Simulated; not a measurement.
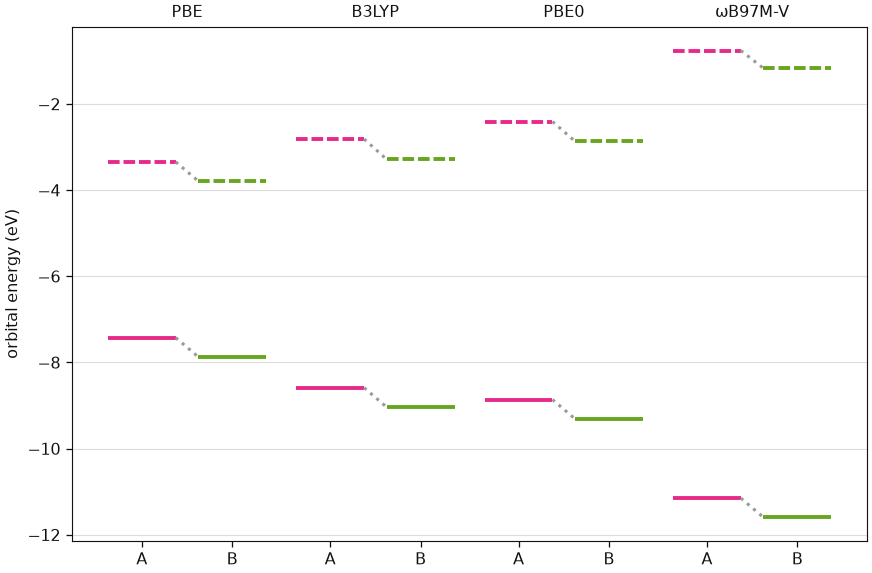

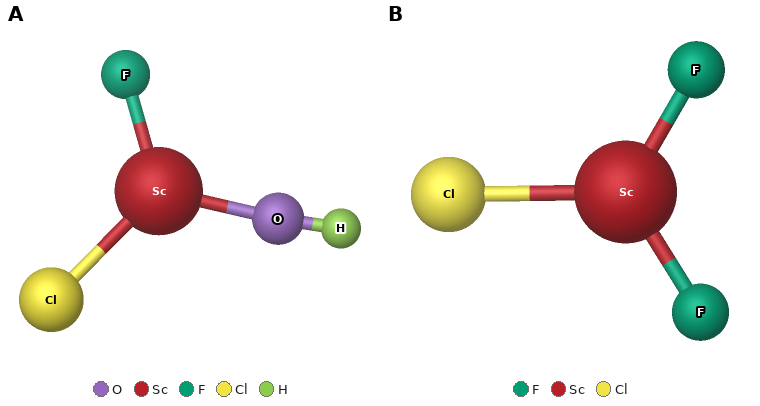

One change: A, ScHOClF (SMILES [OH][Sc]([F])[Cl]), becomes B, ScClF₂ (SMILES [F][Sc]([F])[Cl]). OH on Sc is replaced by F. HOMO (solid) and LUMO (dashed) computed in def2-TZVPP at PBE0-D4/def2-TZVP geometries, both minima by their frequencies, gas phase.

**What does the change do to HOMO and LUMO?**

PBE: the HOMO falls by 0.45 eV, the LUMO falls by 0.44 eV, and the separation goes from 4.08 to 4.08 eV. B3LYP: the HOMO falls by 0.45 eV, the LUMO falls by 0.47 eV, and the separation goes from 5.77 to 5.75 eV. PBE0: the HOMO falls by 0.45 eV, the LUMO falls by 0.46 eV, and the separation goes from 6.45 to 6.44 eV. ωB97M-V: the HOMO falls by 0.45 eV, the LUMO falls by 0.41 eV, and the separation goes from 10.39 to 10.42 eV.

**Do the functionals agree on the effect?**

They agree on the direction for both levels; the HOMO shift lies between −0.45 and −0.45 eV and the LUMO shift between −0.47 and −0.41 eV, while the separations themselves differ by up to 6.3 eV between functionals.
